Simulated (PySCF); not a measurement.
# C6H7FOSi: NMR shielding calculation

System: C6H7FOSi, SMILES O[SiH2]c1cccc(F)c1.
Method: GIAO PBE0/6-31G* NMR shielding, non-relativistic, gas phase (PySCF 2.14.0).

The geometry comes from this level: GFN2-xTB. It belongs to a series of runs on one base structure; here: PBE0/6-31G*; level_shift 0.1. Figures and captions count atoms from 1; the log counts them from 0 in places.

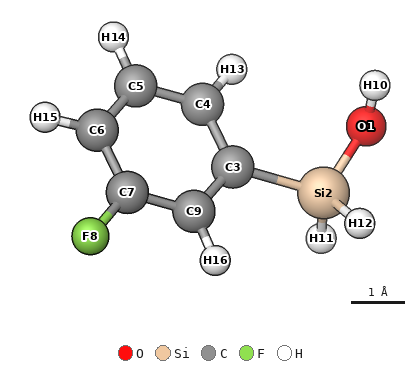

*The structure as given in the input (ball-and-stick view, seen at a tilt; atoms are numbered from 1 in the order of the input).*

Bond lengths as drawn: C–C 1.38 to 1.39 Å, C–F 1.35 Å, C–H 1.08 Å, C–Si 1.89 Å, H–O 0.95 Å, H–Si 1.46 to 1.47 Å and O–Si 1.62 Å.

### The input
```
{"job": {"kind": "nmr", "xc": "PBE0", "basis": "6-31G*", "pop": false, "scf": {"level_shift": 0.1}}, "charge": 0, "multiplicity": 1}
O      3.202272     0.288122    -0.096954
Si     2.109817    -0.890793    -0.334577
C      0.343999    -0.248810    -0.101864
C      0.055820     1.113456    -0.106911
C     -1.238307     1.581213     0.040385
C     -2.286724     0.691252     0.195553
C     -1.999050    -0.661518     0.198750
F     -3.013091    -1.544373     0.352525
C     -0.712584    -1.139604     0.053641
H      3.264409     0.772785     0.721881
H      2.368559    -1.248179    -1.722001
H      2.313930    -1.991878     0.611139
H      0.862327     1.821384    -0.234030
H     -1.435563     2.643244     0.035514
H     -3.305057     1.027036     0.312022
H     -0.538355    -2.204391     0.063516
```

The first line tells a small driver script what to run in PySCF; the rest is the geometry in Å.

Machine: 1 CPU thread, shared host.

Run as:
```bash
OMP_NUM_THREADS=1 python <driver script> task.json out
```

### The program's output
```
final grid: 139592 points
cycle   1  E = -696.7063807667  dE =  1.531e+00  |g| = 8.197e-01  |ddm| = 3.995e+00
cycle   2  E = -696.6647314917  dE =  4.165e-02  |g| = 9.828e-01  |ddm| = 1.435e+00
cycle   3  E = -696.8372830427  dE = -1.726e-01  |g| = 8.318e-02  |ddm| = 6.907e-01
cycle   4  E = -696.8388612763  dE = -1.578e-03  |g| = 2.993e-02  |ddm| = 1.134e-01
cycle   5  E = -696.8390711447  dE = -2.099e-04  |g| = 8.333e-03  |ddm| = 3.641e-02
cycle   6  E = -696.8390847030  dE = -1.356e-05  |g| = 2.858e-03  |ddm| = 9.679e-03
cycle   7  E = -696.8390864147  dE = -1.712e-06  |g| = 6.785e-04  |ddm| = 2.423e-03
cycle   8  E = -696.8390865030  dE = -8.829e-08  |g| = 2.185e-04  |ddm| = 6.542e-04
cycle   9  E = -696.8390865145  dE = -1.153e-08  |g| = 2.145e-05  |ddm| = 2.210e-04
cycle  10  E = -696.8390865147  dE = -1.762e-10  |g| = 1.347e-05  |ddm| = 4.556e-05
level shift removed, Fock matrix diagonalised once more
converged SCF energy = -696.8390865147

GIAO shielding tensors (ppm)
atom      isotropic    diamagn.    paramagn.     s11        s22        s33       span
  0 O      321.947     388.668     -66.721    289.931    326.291    349.619     59.688
  1 Si     418.345     882.791    -464.446    377.085    397.143    480.809    103.724
  2 C       64.446     256.670    -192.223    -13.566     17.464    189.441    203.007
  3 C       74.471     260.164    -185.693    -27.295     59.349    191.358    218.653
  4 C       72.879     258.292    -185.413    -22.643     57.584    183.697    206.340
  5 C       83.495     260.029    -176.533      6.989     63.980    179.516    172.527
  6 C       39.011     250.961    -211.950    -37.591     51.422    103.202    140.794
  7 F      301.334     472.209    -170.875    222.865    311.129    370.009    147.144
  8 C       81.347     262.581    -181.235     -0.960     64.574    180.426    181.386
  9 H       31.332      29.450       1.882     24.120     26.796     43.081     18.961
 10 H       26.672      30.041      -3.369     22.810     25.755     31.451      8.641
 11 H       26.522      30.270      -3.747     21.870     26.196     31.501      9.631
 12 H       24.960      32.830      -7.871     20.561     24.380     29.938      9.377
 13 H       24.847      29.329      -4.482     21.134     25.551     27.855      6.721
 14 H       25.374      27.973      -2.600     21.939     25.862     28.320      6.381
 15 H       25.346      31.941      -6.595     21.274     25.007     29.757      8.483
```

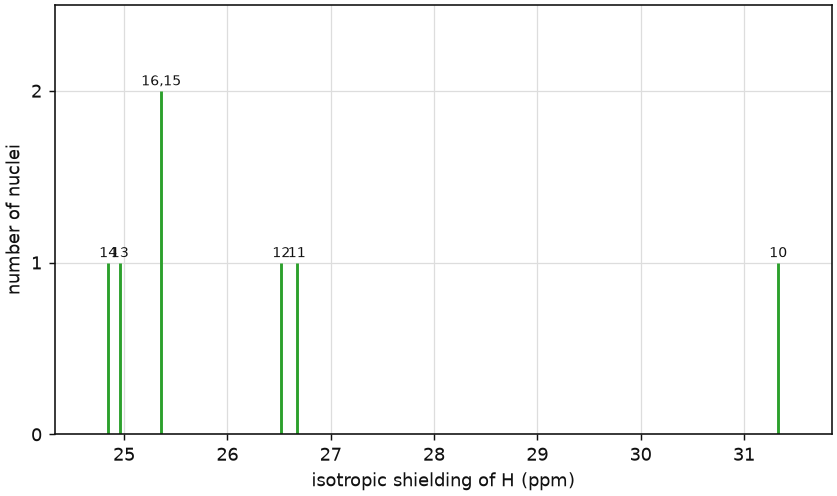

*Isotropic shieldings of the hydrogen nuclei in this fixed geometry, labelled by atom number; shielding grows to the right, so chemical shift grows to the left.*

The least shielded is H14 (24.8 ppm), the most shielded H10 (31.3 ppm).

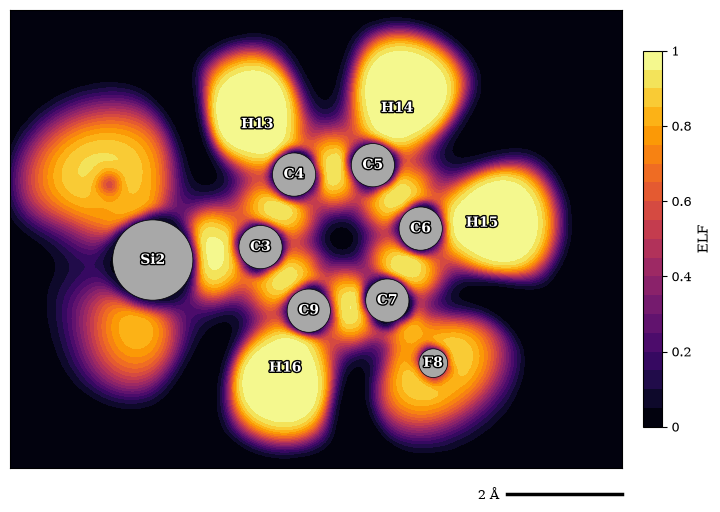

*ELF on the plane of atoms C4, C5 and C6. Grey discs, where drawn, cover atomic cores.*

Atoms in the plane: Si, C, F and H. C–C (1.38 Å): the ELF peaks at about 0.95 between the atoms (a covalent bond). C–Si (1.89 Å): the ELF peaks at about 1 between the atoms, which marks localised, shared-pair bonding.

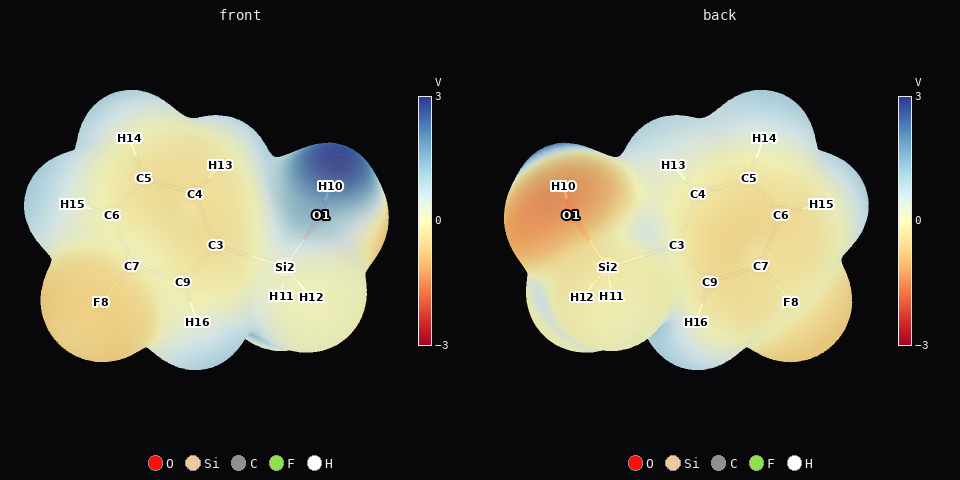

*The electrostatic potential painted on the density surface at 0.002 e/bohr³, seen at a tilt and from behind; the colour scale runs from red (negative) to blue (positive).*

Its dipole moment is 1.84 D.

### Key numbers

- outcome: converged
- total energy: −696.839087 hartree
- HOMO: −7.04 eV
- LUMO: −0.50 eV
- dipole moment: 1.84 D
- isotropic shielding, O: 321.9 ppm
- isotropic shielding, Si: 418.3 ppm
- isotropic shielding, C: 39.0 to 83.5 ppm
- isotropic shielding, F: 301.3 ppm
- isotropic shielding, H: 24.8 to 31.3 ppm
- wall time: 27 s
- peak memory: 0.77 GiB

### Notes

Settings chosen away from the usual ones: PBE0/6-31G*; level_shift 0.1.

Hardware: one thread of Arm Neoverse V1. The machine was shared with other jobs.
